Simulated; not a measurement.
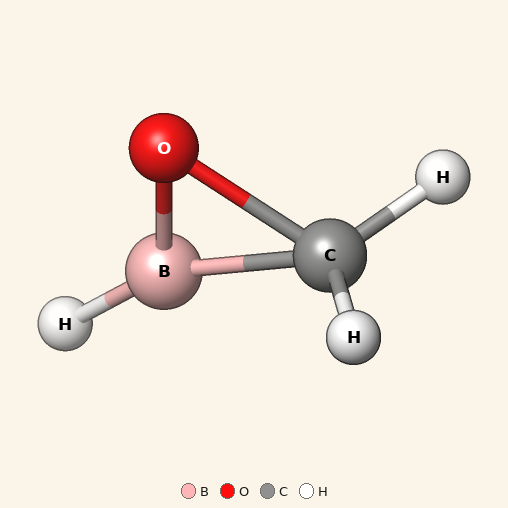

Computed geometry: PBE0-D4/def2-TZVP optimisation. Level of theory: RKS PBE0-D4/def2-TZVP.

What is the dipole moment?

1.26 D.

What is the harmonic zero-point energy?

111.0 kJ/mol.

Timing: the PBE0-D4/def2-TZVP vibrational analysis behind this (6 atoms in its input) took 32 s of wall time on 2 threads of Arm Neoverse V1. The host was shared, and the program was a development build.
